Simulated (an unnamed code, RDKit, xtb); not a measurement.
# C4H6F4O: ranking a sample of isomers, part 2 of 2

A sample of isomers of C4H6F4O is drawn. Aim: find which of them has the lowest free energy at 298.15 K, then its properties. The sample is small against all isomers, and the most stable one of this formula need not be in it.

xtb, the unnamed code and PySCF; isolated molecules.

**7. Are they minima? Harmonic frequencies**

The lowest few in one piece go on as finalists (c822c drops out). In this search the thermal terms come from GFN2-xTB at its own nearest minimum. The first, c749a:

File start.xyz:

```xyz
15
c749a
C      0.764335    -0.510241    -1.966144
C      0.714165    -0.781473    -0.466357
C      2.037922    -1.395490     0.013492
C     -0.470047    -1.732472    -0.147024
F      2.062642    -1.406130     1.404782
F     -0.258435    -2.971405    -0.664361
F     -0.641641    -1.869923     1.187513
F     -1.628584    -1.269815    -0.659386
O      0.493245     0.444617     0.201164
H      1.596437     0.184614    -2.187223
H      0.904154    -1.447016    -2.538629
H     -0.182785    -0.036249    -2.283554
H      0.641840     0.257435     1.150620
H      2.168507    -2.433087    -0.359458
H      2.873324    -0.757687    -0.346891
```

The run is started by

```bash
xtb start.xyz --gfn 2 --ohess tight
```

The log of the run, shortened:

```text
* xtb version 6.7.1
[...]
          :  # basis functions                  42          :
[...]
          :  # electrons                        56          :
[...]
          :  Hamiltonian                  GFN2-xTB          :
[...]
          :  net charge                          0          :
          :  unpaired electrons                  0          :
[...]
   *** convergence criteria satisfied after 10 iterations ***
[...]
   *** GEOMETRY OPTIMIZATION CONVERGED AFTER 9 ITERATIONS ***
[...]
   *** convergence criteria satisfied after 3 iterations ***
[...]
         ::                     SUMMARY                     ::
         :::::::::::::::::::::::::::::::::::::::::::::::::::::
         :: total energy             -34.630547085171 Eh    ::
         :: gradient norm              0.000186729904 Eh/a0 ::
         :: HOMO-LUMO gap             11.597653487473 eV    ::
         ::.................................................::
         :: SCC energy               -34.817431064840 Eh    ::
         :: -> isotropic ES            0.077360179825 Eh    ::
         :: -> anisotropic ES          0.001366436546 Eh    ::
         :: -> anisotropic XC         -0.022913485085 Eh    ::
         :: -> dispersion             -0.009456112835 Eh    ::
         :: repulsion energy           0.186883979669 Eh    ::
         :: add. restraining           0.000000000000 Eh    ::
         :: total charge              -0.000000000000 e     ::
         :::::::::::::::::::::::::::::::::::::::::::::::::::::
[...]
        28        2.0000           -0.4552979             -12.3893 (HOMO)
        29                         -0.0290920              -0.7916 (LUMO)
[...]
molecular dipole:
                 x           y           z       tot (Debye)
 q only:        0.891       0.419      -0.859
   full:        0.992       0.270      -0.781       3.282
molecular quadrupole (traceless):
[...]
          | TOTAL ENERGY              -34.630547085172 Eh   |
          | TOTAL ENTHALPY            -34.518647215088 Eh   |
          | TOTAL FREE ENERGY         -34.563975915740 Eh   |
          | GRADIENT NORM               0.000186730333 Eh/α |
[...]
```

**8. Thermal terms of the finalists**

As xtb prints them, at 298.15 K, with its own treatment of low modes:

| label | SMILES | spin | lowest mode (cm⁻¹) | zero-point (kcal/mol) | G − E (kcal/mol) |
| --- | --- | --- | --- | --- | --- |
| c749a | C[C@](O)(CF)C(F)(F)F | singlet | 46 | 63.5 | 41.8 |
| c422b | FCCCOC(F)(F)F | singlet | 27 | 64.3 | 42.1 |
| c671a | OC[C@H](F)CC(F)(F)F | singlet | 35 | 64.0 | 42.1 |
| c049a | C[C@H](F)OCC(F)(F)F | singlet | 22 | 63.7 | 41.5 |
| c598a | CO[C@](C)(F)C(F)(F)F | singlet | 52 | 63.2 | 41.4 |

**9. Last filter: a higher level**

Single points at CCSD(T)/def2-SVP + MP2/def2-TZVPP - MP2/def2-SVP on the refined geometries decide the order.

c749a, CCSD(T)/def2-SVP:

File input.yaml:

```yaml
crystal:
  periodic: [false, false, false]
  atoms:
    - {symbol: C, position_ang: [0.764335, -0.510241, -1.966144]}
    - {symbol: C, position_ang: [0.714165, -0.781473, -0.466357]}
    - {symbol: C, position_ang: [2.037922, -1.395490, 0.013492]}
    - {symbol: C, position_ang: [-0.470047, -1.732472, -0.147024]}
    - {symbol: F, position_ang: [2.062642, -1.406130, 1.404782]}
    - {symbol: F, position_ang: [-0.258435, -2.971405, -0.664361]}
    - {symbol: F, position_ang: [-0.641641, -1.869923, 1.187513]}
    - {symbol: F, position_ang: [-1.628584, -1.269815, -0.659386]}
    - {symbol: O, position_ang: [0.493245, 0.444617, 0.201164]}
    - {symbol: H, position_ang: [1.596437, 0.184614, -2.187223]}
    - {symbol: H, position_ang: [0.904154, -1.447016, -2.538629]}
    - {symbol: H, position_ang: [-0.182785, -0.036249, -2.283554]}
    - {symbol: H, position_ang: [0.641840, 0.257435, 1.150620]}
    - {symbol: H, position_ang: [2.168507, -2.433087, -0.359458]}
    - {symbol: H, position_ang: [2.873324, -0.757687, -0.346891]}
basis:
  gaussian:
    orbitals: def2-SVP
total_charge: 0
correlation:
  method: ccsd_t
  frozen_orbitals: {F: 1, C: 1, O: 1, H: 0}
```

The run is started by

```bash
dft run input.yaml --threads 4 --pin off --max-ram 7830MiB --events-out events.jsonl --progress --plain --runs-dir runs
```

The log of the run, shortened:

```text
Warning: RAYON_NUM_THREADS=4 ignored (pool sized by the plan → 4); use --threads N
Functional definition: HF
  name "HF"
[...]
1538 factors; integrals over basis functions are off by at most 1.3e-3 eV
[...]
mean field -17064.11407396 eV, -627.0946257460 hartree, gradient 1.8e-6 eV, S^2 0.000000; 0 other end points of the search recorded, 0 dependent functions left out
9 core orbitals not correlated: weight in the atoms' cores, before any rotation towards them, 1.000 or more for the frozen orbitals, at most 0.000 for the correlated occupied ones
reference -17064.11407396 eV, -627.0946257460 hartree; 28, 28 occupied and 119, 119 virtual orbitals, 1538 factors
second order -40.06648744 eV of doubles, -0.00000000 eV of singles
cycle   1  -40.37808525 eV  change   -3.1e-1 eV  update   1.3e-1
[...]
cycle   9  -41.44595916 eV  change   -5.3e-6 eV  update   1.5e-5
perturbative correction -0.98304554 eV, -0.0361262573 hartree
Total energy: -17106.54307866 eV, -628.6538629094 hartree
```

It took 90 s on 4 threads of Arm Neoverse V1, shared host; peak memory 1.9 GiB.

**10. c749a at MP2/def2-TZVPP**

File input.yaml:

```yaml
basis:
  gaussian:
    orbitals: def2-TZVPP
crystal:
  periodic: [false, false, false]
  atoms:
    - symbol: C
      position_ang: [0.764335, -0.510241, -1.966144]
    - symbol: C
      position_ang: [0.714165, -0.781473, -0.466357]
    - symbol: C
      position_ang: [2.037922, -1.395490, 0.013492]
    - symbol: C
      position_ang: [-0.470047, -1.732472, -0.147024]
    - symbol: F
      position_ang: [2.062642, -1.406130, 1.404782]
    - symbol: F
      position_ang: [-0.258435, -2.971405, -0.664361]
    - symbol: F
      position_ang: [-0.641641, -1.869923, 1.187513]
    - symbol: F
      position_ang: [-1.628584, -1.269815, -0.659386]
    - symbol: O
      position_ang: [0.493245, 0.444617, 0.201164]
    - symbol: H
      position_ang: [1.596437, 0.184614, -2.187223]
    - symbol: H
      position_ang: [0.904154, -1.447016, -2.538629]
    - symbol: H
      position_ang: [-0.182785, -0.036249, -2.283554]
    - symbol: H
      position_ang: [0.641840, 0.257435, 1.150620]
    - symbol: H
      position_ang: [2.168507, -2.433087, -0.359458]
    - symbol: H
      position_ang: [2.873324, -0.757687, -0.346891]
correlation:
  method: mp2
  frozen_orbitals: {F: 1, C: 1, O: 1, H: 0}
```

The run is started by

```bash
dft run input.yaml --threads 4 --pin off --max-ram 7830MiB --events-out events.jsonl --progress --plain --runs-dir runs
```

The log of the run:

```text
Warning: RAYON_NUM_THREADS=4 ignored (pool sized by the plan → 4); use --threads N
Functional definition: HF
  name "HF"
  exchange = exact_x
  correlation = 0
2292 factors; integrals over basis functions are off by at most 1.2e-3 eV
mean field evaluation 1: about -17078.0898 eV, gradient 5.7e1 eV
mean field evaluation 2: about -17078.4753 eV, gradient 5.7e1 eV
mean field evaluation 4: about -17084.7668 eV, gradient 5.5e0 eV
mean field evaluation 8: about -17084.8667 eV, gradient 3.5e-1 eV
mean field -17084.86720309 eV, -627.8572891746 hartree, gradient 6.9e-6 eV, S^2 0.000000; 0 other end points of the search recorded, 0 dependent functions left out
9 core orbitals not correlated: weight in the atoms' cores, before any rotation towards them, 1.000 or more for the frozen orbitals, at most 0.000 for the correlated occupied ones
reference -17084.86720309 eV, -627.8572891746 hartree; 28, 28 occupied and 326, 326 virtual orbitals, 2292 factors
second order -51.80132806 eV of doubles, -0.00000000 eV of singles
Total energy: -17136.66853115 eV, -629.7609528686 hartree
```

Run time: 13 s. Hardware: 4 threads of Arm Neoverse V1, shared host; peak memory 1.5 GiB.

**11. c422b at CCSD(T)/def2-SVP**

File input.yaml:

```yaml
crystal:
  periodic: [false, false, false]
  atoms:
    - {symbol: C, position_ang: [-0.372659, 1.259067, 0.887191]}
    - {symbol: C, position_ang: [-0.572349, -0.034379, 0.112631]}
    - {symbol: C, position_ang: [0.551342, -0.318593, -0.868281]}
    - {symbol: C, position_ang: [2.906164, -0.587671, -0.806852]}
    - {symbol: F, position_ang: [-0.307001, 2.331199, 0.003203]}
    - {symbol: F, position_ang: [3.171809, 0.585275, -1.436208]}
    - {symbol: F, position_ang: [3.905615, -0.848481, 0.041955]}
    - {symbol: F, position_ang: [2.894546, -1.547612, -1.768599]}
    - {symbol: O, position_ang: [1.755913, -0.550518, -0.104558]}
    - {symbol: H, position_ang: [0.576427, 1.223163, 1.465636]}
    - {symbol: H, position_ang: [-1.214830, 1.430331, 1.593194]}
    - {symbol: H, position_ang: [-0.668394, -0.877747, 0.829104]}
    - {symbol: H, position_ang: [-1.523141, 0.019450, -0.457959]}
    - {symbol: H, position_ang: [0.334878, -1.213950, -1.487614]}
    - {symbol: H, position_ang: [0.702464, 0.555194, -1.535812]}
basis:
  gaussian:
    orbitals: def2-SVP
correlation:
  method: ccsd_t
  frozen_orbitals: {F: 1, C: 1, O: 1, H: 0}
```

The run is started by

```bash
dft run input.yaml --threads 4 --pin off --max-ram 7830MiB --events-out events.jsonl --progress --plain --runs-dir runs
```

The log of the run, shortened:

```text
Warning: RAYON_NUM_THREADS=4 ignored (pool sized by the plan → 4); use --threads N
Functional definition: HF
  name "HF"
[...]
1547 factors; integrals over basis functions are off by at most 1.0e-3 eV
[...]
mean field -17064.33760397 eV, -627.1028403225 hartree, gradient 2.1e-6 eV, S^2 0.000000; 0 other end points of the search recorded, 0 dependent functions left out
9 core orbitals not correlated: weight in the atoms' cores, before any rotation towards them, 1.000 or more for the frozen orbitals, at most 0.000 for the correlated occupied ones
reference -17064.33760397 eV, -627.1028403225 hartree; 28, 28 occupied and 119, 119 virtual orbitals, 1547 factors
second order -39.79448320 eV of doubles, -0.00000000 eV of singles
cycle   1  -40.16083248 eV  change   -3.7e-1 eV  update   1.3e-1
[...]
cycle   9  -41.21839650 eV  change   -2.8e-6 eV  update   1.2e-5
perturbative correction -0.95567584 eV, -0.0351204393 hartree
Total energy: -17106.51167632 eV, -628.6527088946 hartree
```

Run time: 89 s. Hardware: 4 threads of Arm Neoverse V1, shared host; peak memory 1.8 GiB.

**12. The ranking**

Energies in kcal/mol from c749a; G adds the thermal terms to the CCSD(T)/def2-SVP + MP2/def2-TZVPP - MP2/def2-SVP energy. The columns left of the relaxed level are at the tight-binding geometries.

| label | SMILES | spin | GFN2-xTB | HF/STO-3G | r2SCAN-D4/def2-SVP | PBE-D3(BJ)/def2-SVP | HF/def2-SVP | MP2/def2-SVP | CCSD(T)/def2-SVP + MP2/def2-TZVPP - MP2/def2-SVP | G | share at equilibrium | T1 |
| --- | --- | --- | --- | --- | --- | --- | --- | --- | --- | --- | --- | --- |
| c749a | C[C@](O)(CF)C(F)(F)F | singlet | 0.0 | 0.0 | 0.0 | 0.0 | 0.0 | 0.0 | 0.0 | 0.0 | 85.9 % | 0.011 |
| c671a | OC[C@H](F)CC(F)(F)F | singlet | 0.1 | 0.3 | 1.6 | 0.2 | -0.6 | 2.0 | 0.9 | 1.2 | 10.6 % | 0.011 |
| c049a | C[C@H](F)OCC(F)(F)F | singlet | -1.8 | -8.0 | 1.7 | 0.3 | -2.9 | 3.1 | 2.4 | 2.1 | 2.6 % | 0.011 |
| c422b | FCCCOC(F)(F)F | singlet | -9.9 | -10.1 | 1.0 | 0.1 | -5.2 | 1.1 | 2.4 | 2.7 | 0.9 % | 0.011 |
| c598a | CO[C@](C)(F)C(F)(F)F | singlet | 0.4 | -5.4 | 1.9 | 2.3 | 2.1 | 4.8 | 5.5 | 5.2 | < 0.1 % | 0.011 |

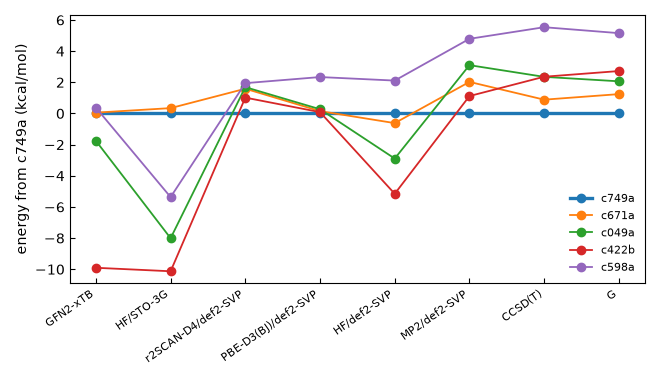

The finalists at each level, measured from c749a.

Lowest found: c749a, `C[C@](O)(CF)C(F)(F)F`, a singlet. Bond lengths: C1–C2 1.525 Å, C2–C3 1.536 Å, C2–C4 1.552 Å, C3–F5 1.392 Å, C4–F6 1.359 Å, C4–F7 1.353 Å, C4–F8 1.349 Å, C2–O9 1.413 Å, C1–H10 1.106 Å, C1–H11 1.107 Å, C1–H12 1.106 Å, O9–H13 0.979 Å, C3–H14 1.110 Å, C3–H15 1.111 Å. Some angles: C1–C2–C3 110.5°, C1–C2–C4 109.7°, C1–C2–O9 108.4°, C3–C2–C4 110.4°, C3–C2–O9 109.5°, C4–C2–O9 108.4°, C2–C3–F5 109.3°, C2–C4–F6 111.2°, C2–C4–F7 111.2°, C2–C4–F8 111.5°.

```xyz
15

C     0.7643   -0.5102   -1.9661
C     0.7142   -0.7815   -0.4664
C     2.0379   -1.3955    0.0135
C    -0.4700   -1.7325   -0.1470
F     2.0626   -1.4061    1.4048
F    -0.2584   -2.9714   -0.6644
F    -0.6416   -1.8699    1.1875
F    -1.6286   -1.2698   -0.6594
O     0.4932    0.4446    0.2012
H     1.5964    0.1846   -2.1872
H     0.9042   -1.4470   -2.5386
H    -0.1828   -0.0362   -2.2836
H     0.6418    0.2574    1.1506
H     2.1685   -2.4331   -0.3595
H     2.8733   -0.7577   -0.3469
```

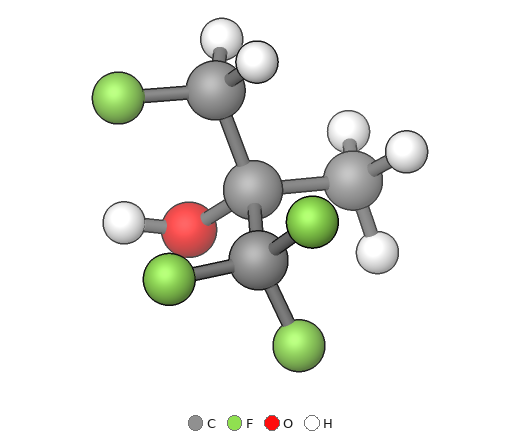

The lowest structure found, seen from a chosen angle (carbon grey, fluorine green, oxygen red, hydrogen white).

**13. Summary of results**

This closing draws on all 2 parts.

| quantity | value |
| --- | --- |
| lowest structure found | C[C@](O)(CF)C(F)(F)F, singlet |
| next finalist | OC[C@H](F)CC(F)(F)F, singlet, 1.2 kcal/mol higher in G |
| share at equilibrium, among the finalists | 85.9 % |
| funnel | 47 starts, 45 minima at GFN2-xTB, 19 screening runs, 6 relaxed, 5 ranked |

In words: The search ends on `C[C@](O)(CF)C(F)(F)F`. Its margin of 1.2 kcal/mol is inside the likely error of CCSD(T)/def2-SVP + MP2/def2-TZVPP - MP2/def2-SVP with harmonic terms (about 1.5 kcal/mol), so the order of the first two is not settled. r2SCAN-D4/def2-SVP, PBE-D3(BJ)/def2-SVP and MP2/def2-SVP already put its bonding pattern lowest among the structures in one piece; GFN2-xTB favours the singlet FCCCOC(F)(F)F (c422d, not a finalist); HF/STO-3G and HF/def2-SVP favour the singlet FCCCOC(F)(F)F. 29 minima inside the window were never screened. The search is not exhaustive (a finite list of starts, one conformer a finalist), so a lower isomer can't be ruled out. Only 14 drawn patterns were tried, so whole families of isomers are missing, and the result ranks this sample alone.
